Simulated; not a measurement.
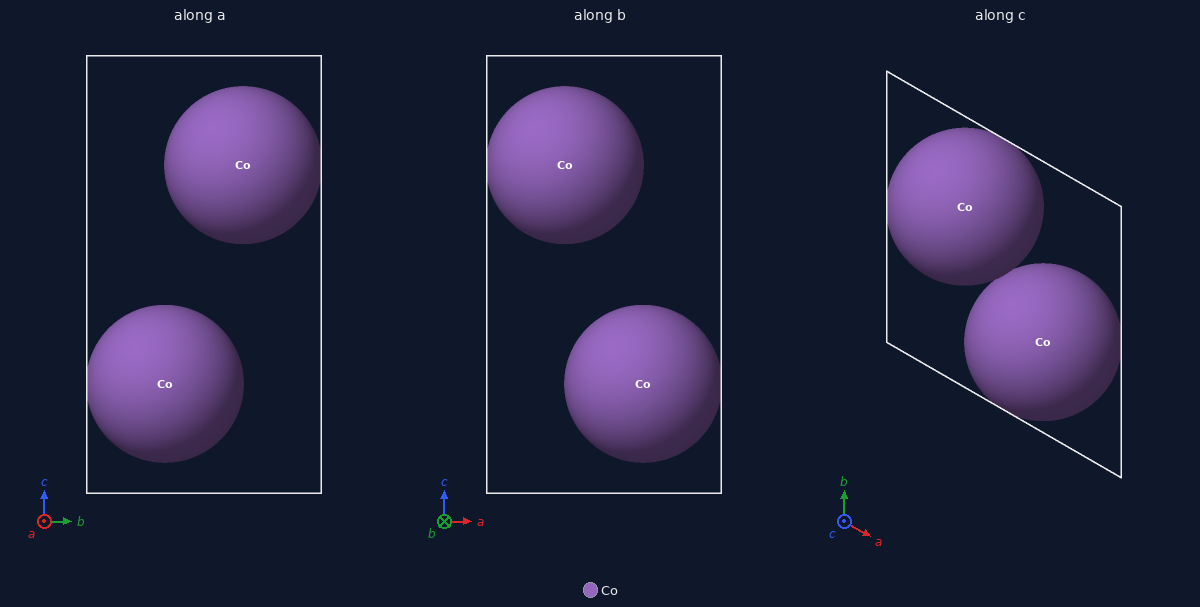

Shown here is a spheres-only view of the crystal, taken along the a axis, along the b axis and along the c axis. The conventional unit cell is drawn as a box.

> How many atoms does the cell contain?

2 (cobalt), counting shared atoms by their share.

> What lattice type does the structure have?

Primitive hexagonal.

> What space-group symmetry does the structure have?

P6_3/mmc (No. 194), with Co on 2d.

> Which textbook structure type do you recognise?

Hexagonal close-packed (Mg type).

Provenance: the standard structure of this element. Earlier steps of the study may have refined or changed the cell and positions. An electronic-structure calculation with the program was run on it.

Run time: the HSE06 single point behind this (2 atoms in its input) took 1.8 min (wall time) on 4 threads (processor not recorded). The program was a development build.
